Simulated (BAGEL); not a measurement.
**C3H4F2 (SMILES C/C(F)=C\F): PBE0/6-31G(d) (density fitting with qzvpp-jkfit, spherical functions)**

What is the energy change on altering one bond length of C3H4F2 at PBE0/6-31G* (density fitting with qzvpp-jkfit, spherical functions)? 

Program for the calculation: BAGEL 1.2.2.

3 further runs of the same task are left out: 3 set aside as unsound or not needed. Runs told in other sessions of the task aren't counted.

## (1) The molecule

The species is C3H4F2 (9 atoms), meant as a singlet with charge 0. SMILES: `C/C(F)=C\F`. Geometry: relaxed at PBE0-D4/def2-TZVP.

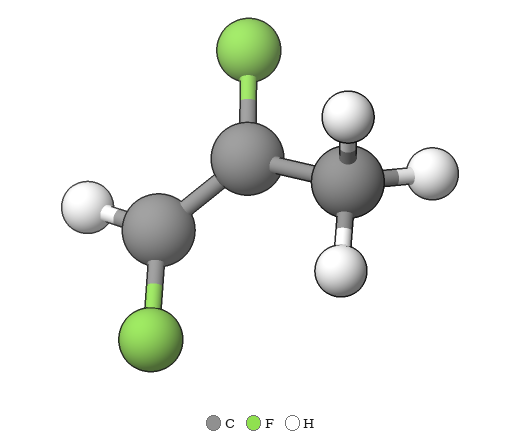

Viewed from a chosen angle; carbon grey, fluorine green, hydrogen white.

## (2) The energy at PBE0/6-31G(d) (density fitting with qzvpp-jkfit, spherical functions)

calc.json

```json
{ "bagel": [

{
  "title": "molecule",
  "basis": "6-31gs.json",
  "df_basis": "qzvpp-jkfit",
  "angstrom": true,
  "geometry": [
    { "atom": "C", "xyz": [   -0.083600,   -0.905600,   -0.707100 ] },
    { "atom": "C", "xyz": [    0.463600,    0.193800,    0.110900 ] },
    { "atom": "F", "xyz": [    1.803900,    0.306600,    0.067200 ] },
    { "atom": "C", "xyz": [   -0.190800,    1.061800,    0.864700 ] },
    { "atom": "F", "xyz": [   -1.525900,    1.018200,    0.962800 ] },
    { "atom": "H", "xyz": [   -1.168900,   -0.934100,   -0.623300 ] },
    { "atom": "H", "xyz": [    0.324300,   -1.864700,   -0.376800 ] },
    { "atom": "H", "xyz": [    0.189000,   -0.770100,   -1.757300 ] },
    { "atom": "H", "xyz": [    0.276900,    1.847900,    1.441900 ] }
  ]
},
{
  "title": "ks",
  "xc_func": "pbe0",
  "charge": 0
},
{
  "title": "print",
  "file": "orbitals.molden",
  "orbitals": true
}

]}
```

The basis set 6-31G* is read from a file made from the Basis Set Exchange's data (not shown).

On the command line:

```bash
$ BAGEL_NUM_THREADS=1 BAGEL calc.json > calc.out
```

Standard output:

```text
* using 1 threads per process

  ===============================================================
  ===============================================================

  *** Geometry ***

  { "atom" : "C", "xyz" : [     -0.157981,     -1.711336,     -1.336225 ] },
  { "atom" : "C", "xyz" : [      0.876077,      0.366229,      0.209571 ] },
  { "atom" : "F", "xyz" : [      3.408877,      0.579390,      0.126990 ] },
  { "atom" : "C", "xyz" : [     -0.360560,      2.006511,      1.634046 ] },
  { "atom" : "F", "xyz" : [     -2.883533,      1.924119,      1.819428 ] },
  { "atom" : "H", "xyz" : [     -2.208901,     -1.765193,     -1.177866 ] },
  { "atom" : "H", "xyz" : [      0.612838,     -3.523772,     -0.712049 ] },
  { "atom" : "H", "xyz" : [      0.357158,     -1.455278,     -3.320816 ] },
  { "atom" : "H", "xyz" : [      0.523265,      3.492025,      2.724796 ] },

  Number of auxiliary basis functions:      451

  Since a DF basis is specified, we compute 2- and 3-index integrals:
    o Being stored without compression. Storage requirement is 0.022 GB

  Number of basis functions:       78
  Number of electrons      :       40

    * METHOD: MOLECULE                             0.17

  *** Kohn-Sham DFT ***

    * Removing 17022 points whose weight is below 1.00e-10
    * Grid points: 117132

  === Nuclear Repulsion ===
   172.9751788431

       - DIIS with orbital gradients will be used.

  === KS iteration (pbe0 / 6-31gs.json) ===
      0       -277.17213377          0.14452764           0.27
      1       -204.24699548          0.20133657           0.26
      2       -236.56050421          0.17849098           0.26
      3       -305.47058268          0.13397636           0.26
      4       -314.95308806          0.04965144           0.26
      5       -308.76317173          0.10214680           0.26
      6       -315.61605537          0.02874085           0.26
      7       -315.79799016          0.02195071           0.26
      8       -315.95849681          0.01299814           0.26
      9       -316.02217738          0.00521782           0.26
     10       -316.03329086          0.00122849           0.26
     11       -316.03388020          0.00026425           0.26
     12       -316.03391027          0.00009130           0.26
     13       -316.03391334          0.00003058           0.26
     14       -316.03391367          0.00000579           0.26
     15       -316.03391368          0.00000311           0.26
     16       -316.03391368          0.00000142           0.26
     17       -316.03391368          0.00000041           0.26
     18       -316.03391368          0.00000009           0.26
     19       -316.03391368          0.00000014           0.26
     20       -316.03391368          0.00000002           0.26
     21       -316.03391368          0.00000000           0.26
    * SCF iteration converged.

    * Permanent dipole moment:
           (    0.029365,     0.187111,     0.145563) a.u.

    * METHOD: KS                                   6.23

    * METHOD: PRINT                                0.01

  ===============================================================
```

It took 6.6 s on 1 thread of Arm Neoverse V2, shared host; peak memory 0.43 GiB.

## (3) The distorted shape, same level

input.json

```json
{ "bagel": [

{
  "title": "molecule",
  "basis": "6-31gs.json",
  "df_basis": "qzvpp-jkfit",
  "angstrom": "true",
  "geometry": [
    { "atom": "C", "xyz": [       0.014583,      -1.035830,      -0.820196 ] },
    { "atom": "C", "xyz": [       0.561783,       0.063570,      -0.002196 ] },
    { "atom": "F", "xyz": [       1.902083,       0.176370,      -0.045896 ] },
    { "atom": "C", "xyz": [      -0.190800,       1.061800,       0.864700 ] },
    { "atom": "F", "xyz": [      -1.525900,       1.018200,       0.962800 ] },
    { "atom": "H", "xyz": [      -1.070717,      -1.064330,      -0.736396 ] },
    { "atom": "H", "xyz": [       0.422483,      -1.994930,      -0.489896 ] },
    { "atom": "H", "xyz": [       0.287183,      -0.900330,      -1.870396 ] },
    { "atom": "H", "xyz": [       0.276900,       1.847900,       1.441900 ] }
  ]
},

{ "title": "ks", "xc_func": "pbe0" },

{ "title": "print", "file": "orbitals.molden", "orbitals": "true" }

]}
```

The basis set 6-31G* is read from a file made from the Basis Set Exchange's data (not shown).

On the command line:

```bash
$ BAGEL_NUM_THREADS=1 BAGEL input.json > input.out
```

Standard output:

```text
* using 1 threads per process

  ===============================================================
  ===============================================================

  *** Geometry ***

  { "atom" : "C", "xyz" : [      0.027558,     -1.957435,     -1.549946 ] },
  { "atom" : "C", "xyz" : [      1.061616,      0.120130,     -0.004150 ] },
  { "atom" : "F", "xyz" : [      3.594416,      0.333291,     -0.086731 ] },
  { "atom" : "C", "xyz" : [     -0.360560,      2.006511,      1.634046 ] },
  { "atom" : "F", "xyz" : [     -2.883533,      1.924119,      1.819428 ] },
  { "atom" : "H", "xyz" : [     -2.023362,     -2.011292,     -1.391587 ] },
  { "atom" : "H", "xyz" : [      0.798377,     -3.769871,     -0.925769 ] },
  { "atom" : "H", "xyz" : [      0.542697,     -1.701377,     -3.534536 ] },
  { "atom" : "H", "xyz" : [      0.523265,      3.492025,      2.724796 ] },

  Number of auxiliary basis functions:      451

  Since a DF basis is specified, we compute 2- and 3-index integrals:
    o Being stored without compression. Storage requirement is 0.022 GB

  Number of basis functions:       78
  Number of electrons      :       40

    * METHOD: MOLECULE                             0.17

  *** Kohn-Sham DFT ***

    * Removing 16565 points whose weight is below 1.00e-10
    * Grid points: 117589

  === Nuclear Repulsion ===
   167.0209930784

       - DIIS with orbital gradients will be used.

  === KS iteration (pbe0 / 6-31gs.json) ===
      0       -278.80439397          0.13897694           0.28
      1       -203.82161954          0.19776193           0.26
      2       -231.85486859          0.17138873           0.26
      3       -299.70564382          0.16847453           0.26
      4       -315.06057616          0.04372822           0.26
      5       -313.93693618          0.06916301           0.26
      6       -315.76288056          0.02121264           0.26
      7       -315.93577785          0.01212710           0.26
      8       -315.99057531          0.00517748           0.26
      9       -316.00277414          0.00076278           0.26
     10       -316.00296577          0.00039509           0.27
     11       -316.00303663          0.00010743           0.27
     12       -316.00303447          0.00013231           0.27
     13       -316.00304100          0.00001655           0.27
     14       -316.00304107          0.00000877           0.27
     15       -316.00304111          0.00000142           0.27
     16       -316.00304111          0.00000061           0.27
     17       -316.00304111          0.00000019           0.27
     18       -316.00304111          0.00000003           0.27
     19       -316.00304111          0.00000004           0.27
     20       -316.00304111          0.00000001           0.28
    * SCF iteration converged.

    * Permanent dipole moment:
           (    0.018450,     0.218442,     0.171505) a.u.

    * METHOD: KS                                   6.14

    * METHOD: PRINT                                0.01

  ===============================================================
```

Run time: 6.6 s. Hardware: 1 thread of Arm Neoverse V2, shared host; peak memory 0.43 GiB.

## (4) Outcome

At PBE0/6-31G* (density fitting with qzvpp-jkfit, spherical functions):

| quantity | value |
| --- | --- |
| first shape: total energy | -316.03391 Eh |
| first shape: dipole moment | 0.61 D |
| first shape: HOMO energy | -6.76 eV |
| first shape: LUMO energy | 1.10 eV |
| first shape: HOMO–LUMO gap | 7.85 eV |
| distorted shape: total energy | -316.00304 Eh |
| distorted shape: dipole moment | 0.71 D |
| distorted shape: HOMO energy | -6.08 eV |
| distorted shape: LUMO energy | 0.06 eV |
| distorted shape: HOMO–LUMO gap | 6.14 eV |
| energy change with the C2–C4 bond stretched from 1.323 to 1.521 Å | 0.840 eV |

What this shows: With the C2–C4 bond stretched from 1.323 to 1.521 Å the energy rises by 0.84 eV (81.1 kJ/mol). The first shape isn't relaxed at this level, so the change isn't measured from a minimum.
